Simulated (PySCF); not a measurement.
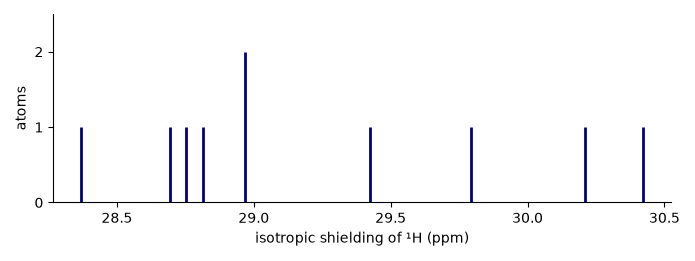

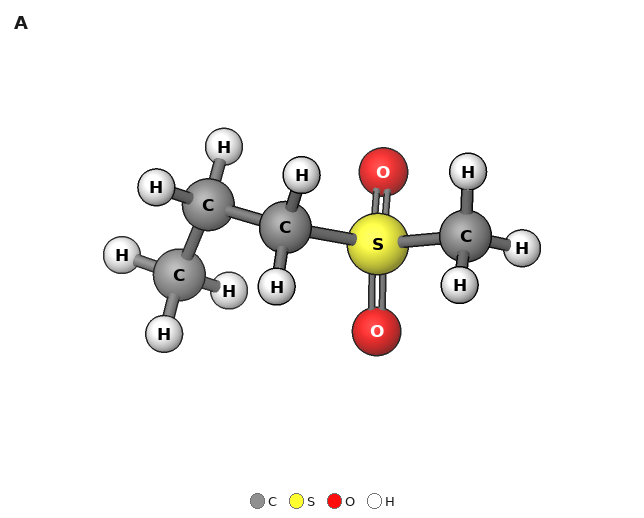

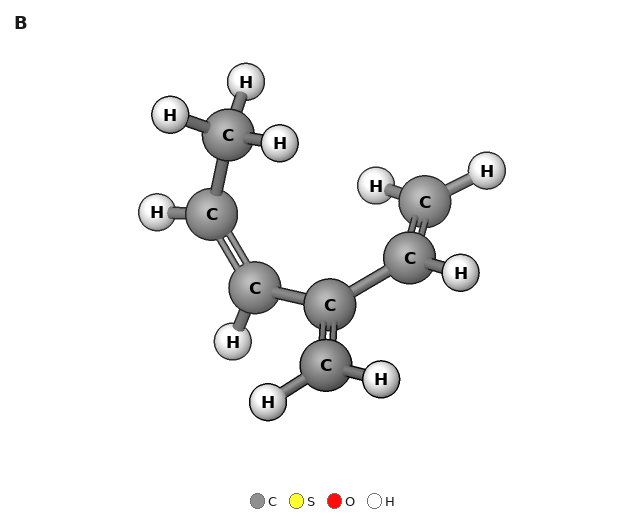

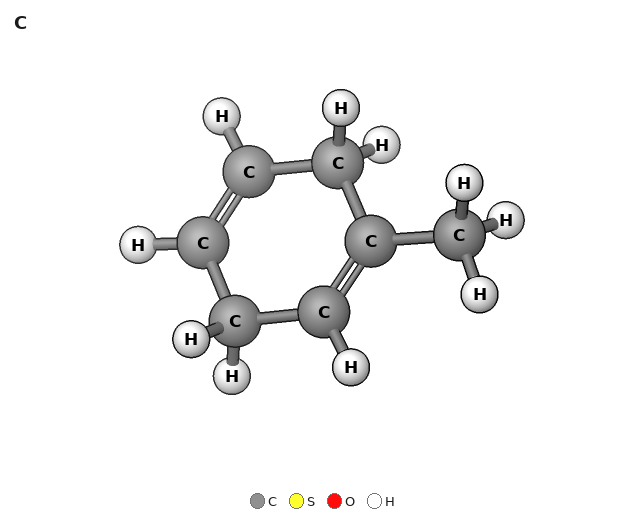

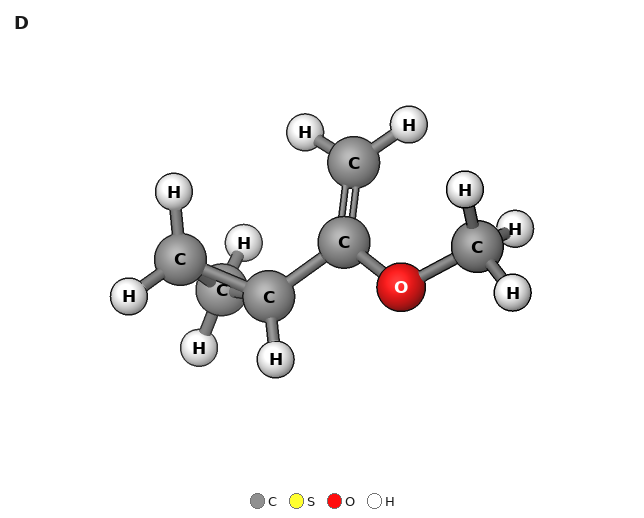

The sticks are computed shieldings of one of the molecules, for one fixed geometry (PBE0-D3(BJ)/def2-SVP) with near-equal lines merged to their mean. Low shielding means a high chemical shift. Method: GIAO PBE0/pcSseg-1 NMR shielding, non-relativistic, gas phase (PySCF 2.14.0).

> Which molecule gives this pattern?

A, `CCCS(C)(=O)=O`. Its 10 H atoms give lines at 28.37, 28.69, 28.75, 28.81, 28.97 (2 atoms), 29.43, 29.79, 30.21, 30.42 ppm.

Timing: 4 timed runs behind this (PBE0/pcSseg-1 NMR shielding; inputs of 17 atoms) took 18 to 34 s of wall time each, on one thread (processor not recorded).
